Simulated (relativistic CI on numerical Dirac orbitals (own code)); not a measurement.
```
atom Th  Z=90  charge=6  electrons=84
nucleus A=232  rms_radius_fm=5.7848
hamiltonian dirac-coulomb  breit=on  qed=on  c_scale=1
orbitals kli  potential=per-configuration
slater_scale 1
correlation none
mixing on
configurations
  [Xe] 4f14 5d10 6s2 6p4
  [Xe] 4f14 5d10 6s 6p5
  [Xe] 4f14 5d10 6s2 6p3 6d
  [Xe] 4f14 5d10 5f 6s2 6p3
  [Xe] 4f14 5d10 6p6
  [Xe] 4f14 5d10 6s2 6p3 6f
  [Xe] 4f14 5d10 6s 6p4 6d
  [Xe] 4f14 5d10 6s2 6p3 7s
  [Xe] 4f14 5d10 5f 6s2 6p2 6d
  [Xe] 4f14 5d10 6s2 6p3 6g
  [Xe] 4f14 5d10 6s2 6p3 7p
  [Xe] 4f14 5d10 5f 6s 6p4
  [Xe] 4f14 5d10 6s 6p4 6f
  [Xe] 4f14 5d10 6s2 6p2 6d2
  [Xe] 4f14 5d10 6s2 6p 6d3
  [Xe] 4f14 5d10 5f 6s2 6p 6d2
  [Xe] 4f14 5d10 6s2 6p 6d2 6f
  [Xe] 4f14 5d10 6s 6p2 6d3
  [Xe] 4f14 5d10 6s2 6p 6d2 7s
end
```

Run as (the task file carries these settings):
```bash
python run_levels.py task.json out
```

Computed by Dirac CI, KLI exchange-only orbitals, Breit term, model QED, unscaled Slater integrals.

Levels without a good LS label are named by their open jj subshells in square brackets.

The plot shows absorption lines from the lowest level (oscillator strengths f):

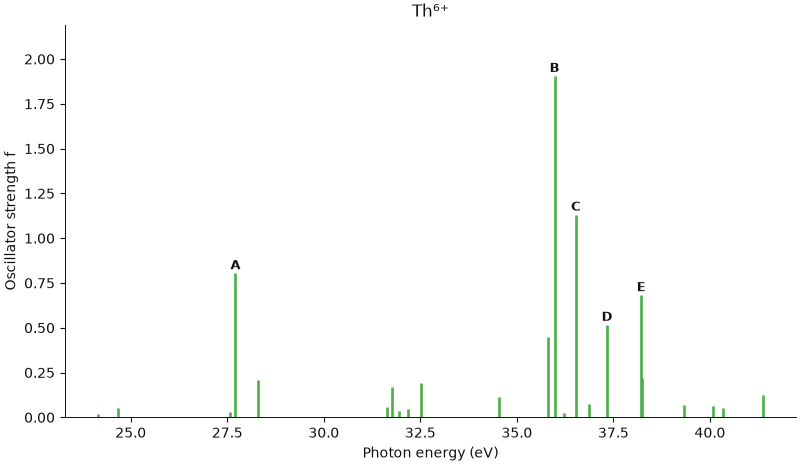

The lettered lines are A: 6s² 6p³ 6d [6p₃/₂ 6d₅/₂] J = 3 ← 6s² 6p⁴ [(6p₃/₂)²] J = 2, 27.71 eV, f = 0.80; B: 6s² 6p³ 6d ³D°₃ ← 6s² 6p⁴ [(6p₃/₂)²] J = 2, 35.98 eV, f = 1.9; C: 6s² 6p³ 6d [6p₁/₂ (6p₃/₂)² 6d₃/₂] J = 2 ← 6s² 6p⁴ [(6p₃/₂)²] J = 2, 36.53 eV, f = 1.1; D: 6s² 6p³ 6d J = 2 (odd, mixed, level 73) ← 6s² 6p⁴ [(6p₃/₂)²] J = 2, 37.34 eV, f = 0.52; E: 6s² 6p³ 6d J = 1 (odd, mixed, level 75) ← 6s² 6p⁴ [(6p₃/₂)²] J = 2, 38.22 eV, f = 0.68. The strongest, B, lies in the extreme ultraviolet region.

Caveat: configurations can be misplaced by up to about 7 % of their energy; low levels that differ in the count of f electrons can be misplaced by several ten thousand cm⁻¹; only a limited list of configurations is included, so lower levels can be missing; only lines among the lowest 200 of 2437 levels are drawn, so those from 6s² 6p² 5f 6d, 6s² 6p³ 7p, 6s 6p⁴ 5f and 6s² 6p² 6d² are incomplete.

The run behind this took 2.2 s of wall time on one thread of Intel Xeon 6975P-C (Granite Rapids). The host was shared with other jobs.
